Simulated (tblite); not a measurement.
Run report: C₇H₂₅FO₄Si₅, geometry relaxation (part 1 of 3)

- system: C₇H₂₅FO₄Si₅
- method: GFN2-xTB geometry optimisation, gas phase (tblite 0.8.0)

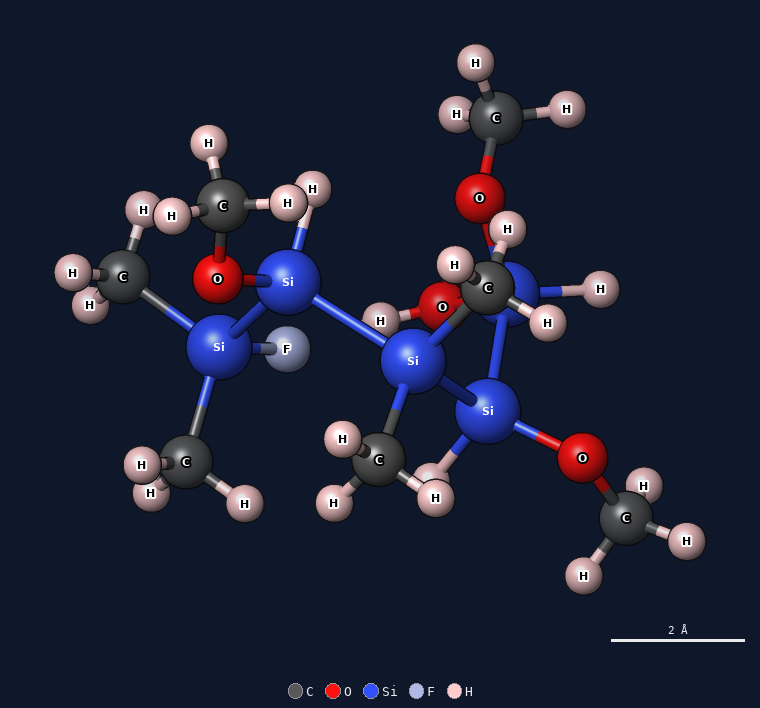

The structure as given in the input (ball-and-stick view, seen at a tilt).

### Input file
```
{"job": {"xc": "GFN2-xTB", "basis": "xTB", "kind": "relax"}, "charge": 0, "multiplicity": 1}
C      3.440200    -2.535500    -2.216000
O      2.331200    -2.516400    -1.320800
Si     1.604200    -1.070000    -0.959400
Si     2.783100     0.196200     0.600300
O      3.010400     1.733600     0.059900
O      1.933800     0.254900     2.036200
C      2.561300     0.866300     3.156800
Si    -0.523500    -1.482900    -0.159400
C     -1.544100    -2.181100    -1.552700
C     -0.433300    -2.688200     1.251800
Si    -1.521800     0.453600     0.583900
O     -3.179900     0.249500     0.629000
C     -3.785800    -0.197700     1.841300
Si    -0.979500     2.230400    -0.807900
C     -1.557300     1.892200    -2.524500
C     -1.720900     3.782500    -0.103600
F      0.617900     2.416300    -0.832300
H      3.769600    -3.573000    -2.323400
H      4.270100    -1.938000    -1.826500
H      3.137400    -2.168600    -3.198900
H      1.452800    -0.291000    -2.225700
H      4.109500    -0.421100     0.859300
H      2.221000     2.186400    -0.288500
H      1.861300     0.795900     4.004900
H      3.481300     0.341000     3.443900
H      2.761700     1.921000     2.979600
H     -1.118900    -3.109000    -1.927900
H     -1.613200    -1.479800    -2.391400
H     -2.568500    -2.393400    -1.224700
H     -1.423200    -2.934200     1.633900
H      0.158900    -2.281700     2.082000
H      0.041800    -3.621200     0.937500
H     -1.062600     0.759900     1.964600
H     -3.410000    -1.194200     2.121100
H     -3.612700     0.515800     2.644100
H     -4.858000    -0.269600     1.658800
H     -1.341500     2.730700    -3.191500
H     -2.630600     1.705600    -2.565400
H     -1.050300     1.000800    -2.946400
H     -2.817300     3.724800    -0.061300
H     -1.346800     3.980500     0.901800
H     -1.454700     4.635200    -0.731700
```

The first line tells a small driver script what to run in tblite; the rest is the geometry in Å.

Run on 1 CPU thread, shared host.

Launched with:
```bash
OMP_NUM_THREADS=1 python <driver script> task.json out
```

### Log
```
step      E/eV     max force
  0   -1566.13972    2.204
  1   -1566.36169    1.025
  2   -1566.45922    0.530
  3   -1566.52110    0.578
  4   -1566.58341    0.531
  5   -1566.63927    0.504
  6   -1566.69976    0.557
  7   -1566.75683    0.525
  8   -1566.80732    0.547
  9   -1566.84489    0.397
 10   -1566.87456    0.440
 11   -1566.89787    0.342
 12   -1566.91553    0.230
 13   -1566.92856    0.181
 14   -1566.93825    0.178
 15   -1566.94737    0.246
 16   -1566.95806    0.292
 17   -1566.97046    0.240
 18   -1566.98354    0.195
 19   -1566.99581    0.179
 20   -1567.00580    0.169
 21   -1567.01326    0.154
 22   -1567.01897    0.117
 23   -1567.02396    0.138
 24   -1567.02902    0.158
 25   -1567.03407    0.138
 26   -1567.03864    0.131
 27   -1567.04278    0.157
 28   -1567.04688    0.186
 29   -1567.05089    0.207
 30   -1567.05448    0.155
 31   -1567.05761    0.158
 32   -1567.06047    0.128
 33   -1567.06337    0.121
 34   -1567.06649    0.129
 35   -1567.06963    0.117
 36   -1567.07247    0.115
 37   -1567.07487    0.134
 38   -1567.07684    0.112
 39   -1567.07845    0.080
 40   -1567.07989    0.077
 41   -1567.08132    0.088
 42   -1567.08288    0.105
 43   -1567.08453    0.088
 44   -1567.08606    0.091
 45   -1567.08742    0.085
 46   -1567.08873    0.089
 47   -1567.09017    0.094
 48   -1567.09165    0.100
 49   -1567.09299    0.096
 50   -1567.09422    0.080
 51   -1567.09549    0.100
 52   -1567.09688    0.085
 53   -1567.09830    0.083
 54   -1567.09963    0.070
 55   -1567.10091    0.081
 56   -1567.10232    0.099
 57   -1567.10402    0.116
 58   -1567.10592    0.122
 59   -1567.10793    0.119
 60   -1567.11009    0.111
 61   -1567.11241    0.131
 62   -1567.11466    0.107
 63   -1567.11655    0.100
 64   -1567.11818    0.071
 65   -1567.11960    0.075
 66   -1567.12081    0.076
 67   -1567.12201    0.090
 68   -1567.12314    0.066
 69   -1567.12423    0.080
 70   -1567.12538    0.086
 71   -1567.12662    0.109
 72   -1567.12800    0.105
 73   -1567.12961    0.082
 74   -1567.13154    0.114
 75   -1567.13349    0.109
 76   -1567.13532    0.134
 77   -1567.13664    0.080
 78   -1567.13757    0.058
 79   -1567.13829    0.058
 80   -1567.13912    0.088
 81   -1567.13991    0.078
 82   -1567.14068    0.056
 83   -1567.14130    0.050
 84   -1567.14189    0.058
 85   -1567.14253    0.067
 86   -1567.14318    0.055
 87   -1567.14375    0.044
 88   -1567.14426    0.052
 89   -1567.14477    0.062
 90   -1567.14528    0.056
 91   -1567.14571    0.049
 92   -1567.14602    0.031
 93   -1567.14602    0.031
 94   -1567.14617    0.028
 95   -1567.14655    0.024
 96   -1567.14663    0.022
 97   -1567.14684    0.025
 98   -1567.14695    0.024
 99   -1567.14712    0.023
100   -1567.14730    0.029
101   -1567.14748    0.027
102   -1567.14764    0.026
103   -1567.14781    0.027
104   -1567.14800    0.032
105   -1567.14817    0.024
106   -1567.14830    0.023
107   -1567.14841    0.024
108   -1567.14856    0.031
109   -1567.14876    0.040
110   -1567.14898    0.035
111   -1567.14918    0.028
112   -1567.14935    0.026
113   -1567.14955    0.034
114   -1567.14978    0.036
115   -1567.15001    0.031
116   -1567.15022    0.026
117   -1567.15042    0.026
118   -1567.15064    0.036
119   -1567.15087    0.038
120   -1567.15109    0.028
121   -1567.15130    0.026
122   -1567.15151    0.027
123   -1567.15171    0.026
124   -1567.15188    0.023
125   -1567.15204    0.027
126   -1567.15222    0.029
127   -1567.15242    0.027
128   -1567.15263    0.023
129   -1567.15279    0.023
130   -1567.15293    0.025
131   -1567.15308    0.028
132   -1567.15325    0.029
133   -1567.15342    0.025
134   -1567.15358    0.022
135   -1567.15374    0.025
136   -1567.15392    0.032
137   -1567.15410    0.026
138   -1567.15423    0.020
139   -1567.15435    0.021
140   -1567.15448    0.026
141   -1567.15463    0.033
142   -1567.15481    0.028
143   -1567.15500    0.029
144   -1567.15518    0.024
145   -1567.15538    0.032
146   -1567.15562    0.037
147   -1567.15589    0.038
148   -1567.15619    0.039
149   -1567.15649    0.031
150   -1567.15677    0.037
151   -1567.15703    0.038
152   -1567.15729    0.038
153   -1567.15756    0.045
154   -1567.15781    0.037
155   -1567.15804    0.033
156   -1567.15825    0.036
157   -1567.15847    0.042
158   -1567.15871    0.046
159   -1567.15893    0.035
160   -1567.15911    0.026
161   -1567.15927    0.038
162   -1567.15943    0.044
163   -1567.15960    0.038
164   -1567.15980    0.027
165   -1567.16002    0.029
166   -1567.16024    0.039
167   -1567.16043    0.041
168   -1567.16064    0.028
169   -1567.16081    0.021
170   -1567.16094    0.025
171   -1567.16106    0.029
172   -1567.16122    0.033
173   -1567.16141    0.032
174   -1567.16160    0.025
175   -1567.16177    0.033
176   -1567.16192    0.032
177   -1567.16208    0.023
178   -1567.16226    0.023
179   -1567.16246    0.028
180   -1567.16266    0.032
181   -1567.16287    0.031
182   -1567.16313    0.031
183   -1567.16345    0.040
184   -1567.16380    0.054
185   -1567.16415    0.068
186   -1567.16448    0.057
187   -1567.16479    0.031
188   -1567.16497    0.027
189   -1567.16509    0.024
190   -1567.16521    0.025
191   -1567.16534    0.022
192   -1567.16549    0.025
193   -1567.16564    0.020
194   -1567.16576    0.020
195   -1567.16584    0.017
196   -1567.16592    0.015
197   -1567.16599    0.017
198   -1567.16605    0.014
199   -1567.16611    0.015
200   -1567.16619    0.021
201   -1567.16631    0.032
202   -1567.16647    0.042
203   -1567.16663    0.035
204   -1567.16675    0.020
205   -1567.16684    0.017
206   -1567.16693    0.024
207   -1567.16703    0.027
208   -1567.16712    0.018
209   -1567.16720    0.017
210   -1567.16728    0.019
211   -1567.16737    0.026
212   -1567.16745    0.022
213   -1567.16754    0.015
214   -1567.16761    0.017
215   -1567.16768    0.022
216   -1567.16776    0.026
217   -1567.16784    0.020
218   -1567.16793    0.017
219   -1567.16801    0.015
220   -1567.16808    0.018
221   -1567.16814    0.018
222   -1567.16821    0.016
223   -1567.16827    0.017
224   -1567.16835    0.020
225   -1567.16843    0.021
226   -1567.16853    0.025
227   -1567.16863    0.022
228   -1567.16871    0.025
229   -1567.16879    0.023
230   -1567.16887    0.022
231   -1567.16895    0.023
232   -1567.16904    0.019
233   -1567.16911    0.021
234   -1567.16918    0.019
235   -1567.16925    0.016
236   -1567.16933    0.018
237   -1567.16942    0.020
238   -1567.16951    0.029
239   -1567.16960    0.028
240   -1567.16969    0.018
241   -1567.16975    0.016
242   -1567.16980    0.014
243   -1567.16985    0.019
244   -1567.16990    0.019
245   -1567.16997    0.018
246   -1567.17004    0.019
247   -1567.17011    0.018
248   -1567.17019    0.026
249   -1567.17026    0.024
250   -1567.17033    0.017
251   -1567.17039    0.015
252   -1567.17044    0.015
253   -1567.17049    0.019
254   -1567.17055    0.018
255   -1567.17061    0.013
256   -1567.17066    0.019
257   -1567.17071    0.021
258   -1567.17076    0.018
259   -1567.17082    0.015
260   -1567.17088    0.015
261   -1567.17094    0.017
262   -1567.17100    0.018
263   -1567.17105    0.020
264   -1567.17109    0.016
265   -1567.17113    0.011
266   -1567.17117    0.015
267   -1567.17121    0.013
268   -1567.17124    0.013
269   -1567.17128    0.009
270   -1567.17130    0.012
271   -1567.17132    0.013
272   -1567.17134    0.011
273   -1567.17136    0.008
274   -1567.17138    0.006
275   -1567.17139    0.006
276   -1567.17140    0.010
277   -1567.17142    0.012
278   -1567.17143    0.009
279   -1567.17144    0.005
280   -1567.17145    0.005
281   -1567.17146    0.008
282   -1567.17147    0.009
283   -1567.17149    0.007
284   -1567.17150    0.006
285   -1567.17152    0.007
286   -1567.17154    0.009
287   -1567.17156    0.013
288   -1567.17159    0.015
289   -1567.17162    0.010
290   -1567.17164    0.009
291   -1567.17167    0.009
292   -1567.17169    0.011
293   -1567.17171    0.011
294   -1567.17173    0.009
295   -1567.17175    0.009
296   -1567.17177    0.010
297   -1567.17179    0.009
298   -1567.17181    0.010
299   -1567.17182    0.008
300   -1567.17183    0.005
301   -1567.17184    0.005
302   -1567.17185    0.008
303   -1567.17186    0.009
304   -1567.17187    0.006
305   -1567.17188    0.006
306   -1567.17189    0.007
307   -1567.17191    0.010
308   -1567.17192    0.010
309   -1567.17193    0.005
310   -1567.17193    0.004
```

### Trajectory as extended XYZ (Å, eV, eV/Å), 12 frames, from step=0 to step=310
```
42
Properties=species:S:1:pos:R:3:forces:R:3 step=0 energy=-1566.13972
C     3.4402   -2.5355   -2.2160   -0.3220  -0.3910   0.4000
O     2.3312   -2.5164   -1.3208    0.4270   0.7800  -0.5950
Si    1.6042   -1.0700   -0.9594    0.0030   0.2060   0.6920
Si    2.7831    0.1962    0.6003   -0.2130  -0.1660  -0.4780
O     3.0104    1.7336    0.0599   -0.2430  -0.3170   0.0760
O     1.9338    0.2549    2.0362    0.9340   0.1640  -0.0290
C     2.5613    0.8663    3.1568   -0.7740  -0.4590   0.2050
Si   -0.5235   -1.4829   -0.1594    0.7640   0.7630  -0.1550
C    -1.5441   -2.1811   -1.5527   -0.9600  -0.4390  -0.7690
C    -0.4333   -2.6882    1.2518    0.1760  -0.8990   0.9240
Si   -1.5218    0.4536    0.5839    0.0140   0.2010  -0.1280
O    -3.1799    0.2495    0.6290    0.3810   0.0540   1.0450
C    -3.7858   -0.1977    1.8413   -0.0010  -0.1110  -0.8190
Si   -0.9795    2.2304   -0.8079   -1.1490  -1.2270   1.4260
C    -1.5573    1.8922   -2.5245    0.0600  -0.3890  -1.5340
C    -1.7209    3.7825   -0.1036   -0.3220   1.0250   0.0490
F     0.6179    2.4163   -0.8323    0.3950   0.2860  -0.2680
H     3.7696   -3.5730   -2.3234   -0.0630   0.0690   0.0830
H     4.2701   -1.9380   -1.8265   -0.1600  -0.0110  -0.0840
H     3.1374   -2.1686   -3.1989    0.0520   0.0860   0.1080
H     1.4528   -0.2910   -2.2257    0.1940  -0.1270   0.0220
H     4.1095   -0.4211    0.8593   -0.0280   0.4980   0.0920
H     2.2210    2.1864   -0.2885    0.9380  -0.3280   0.3310
H     1.8613    0.7959    4.0049    0.1130  -0.0180  -0.2520
H     3.4813    0.3410    3.4439   -0.1340   0.1650  -0.2340
H     2.7617    1.9210    2.9796    0.1410  -0.0190  -0.1720
H    -1.1189   -3.1090   -1.9279   -0.0800   0.0160  -0.0780
H    -1.6132   -1.4798   -2.3914    0.0140  -0.2340   0.2060
H    -2.5685   -2.3934   -1.2247    0.1870  -0.0030  -0.2020
H    -1.4232   -2.9342    1.6339    0.0840  -0.0850   0.1040
H     0.1589   -2.2817    2.0820   -0.2190  -0.1350  -0.2730
H     0.0418   -3.6212    0.9375   -0.0830   0.0840   0.1640
H    -1.0626    0.7599    1.9646   -0.1870   0.0450  -0.0610
H    -3.4100   -1.1942    2.1211   -0.0310   0.3780  -0.0430
H    -3.6127    0.5158    2.6441    0.1070  -0.0720   0.0280
H    -4.8580   -0.2696    1.6588   -0.0190  -0.0020  -0.0230
H    -1.3415    2.7307   -3.1915   -0.0840  -0.1640  -0.0670
H    -2.6306    1.7056   -2.5654    0.2080   0.0310   0.0350
H    -1.0503    1.0008   -2.9464   -0.3060   0.5300   0.2050
H    -2.8173    3.7248   -0.0613    0.4690   0.0320   0.0230
H    -1.3468    3.9805    0.9018   -0.1270   0.0180  -0.1370
H    -1.4547    4.6352   -0.7317   -0.1550   0.1620   0.1860
```

Run time: the GFN2-xTB geometry optimisation behind this (42 atoms in its input) took 9.1 s on one thread of Arm Neoverse V2. The machine was shared with other jobs.
